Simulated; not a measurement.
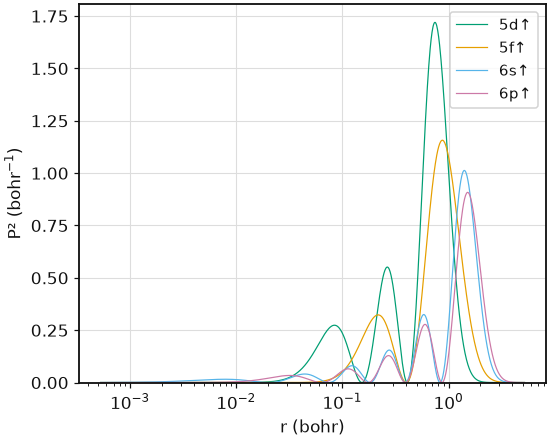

The americium ion Am⁵⁺; electrons: [Xe] 4f14 5d9 5f5 6s2 6p6 (high spin). Level of theory: non-relativistic Kohn-Sham, PBE, spin-polarised, spherical densities, point nucleus. Computed with the in-house radial solver.

The plot shows the radial probability densities P² of 6p up, 6s up, 5d up and 5f up.

### What does the plot show?

5d up: outer maximum at 0.745 bohr, ⟨r⟩ = 0.811 bohr, 2 nodes, eigenvalue −184.2 eV; 5f up: outer maximum at 0.875 bohr, ⟨r⟩ = 1.05 bohr, 1 node, eigenvalue −72.9 eV; 6s up: outer maximum at 1.41 bohr, ⟨r⟩ = 1.50 bohr, 5 nodes, eigenvalue −91.6 eV; 6p up: outer maximum at 1.51 bohr, ⟨r⟩ = 1.64 bohr, 4 nodes, eigenvalue −74.6 eV.

Time and hardware: the run behind this needed 0.23 s of wall time on one thread (processor not recorded).
